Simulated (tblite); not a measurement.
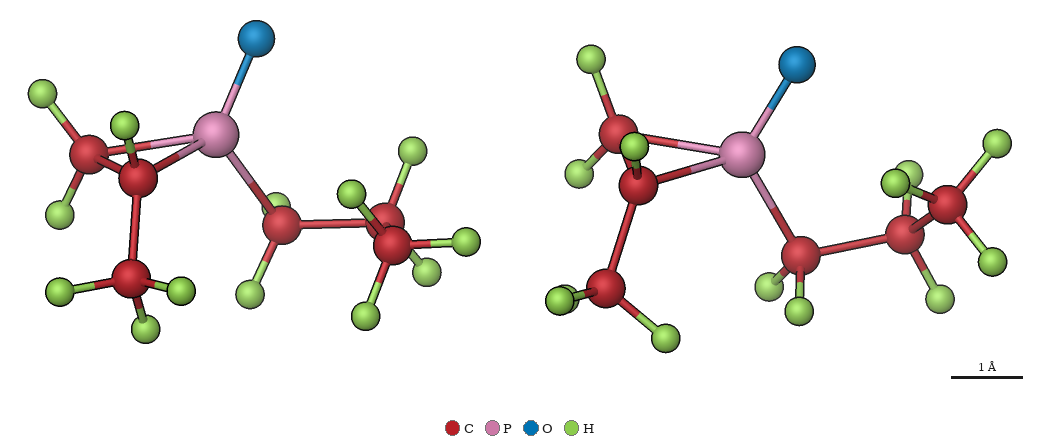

Two geometries of C₆H₁₃OP, drawn at one scale. One is the start of a relaxation, the other its converged end. The picture is a ball-and-stick view, seen at a tilt.

Level of theory: tblite, GFN2-xTB geometry optimisation, gas phase. 

**Which one is relaxed?**

The left one is the relaxed one. After 187 geometry steps the energy has fallen by 24.1 kcal/mol. An H atom moves most after the best rigid fit: 1.70 Å. Largest moves by element: H 1.70 Å, C 0.83 Å, O 0.80 Å, P 0.47 Å. Some distances before and after: C–P 1.771 → 1.836 Å, C–C 1.506 → 1.565 Å, C–H 1.137 → 1.082 Å, O–P 1.521 → 1.469 Å. Bond angles that change, for instance: P–C–C 117.0° → 126.8°, C–P–C 121.4° → 112.3°, P–C–H 115.5° → 106.7°. Among other motions, torsion angles change about C–P by about 55°, C–C by about 50°, C–C by about 40°. Cost: 1.5 s on 1 thread of Arm Neoverse V1 (shared host).
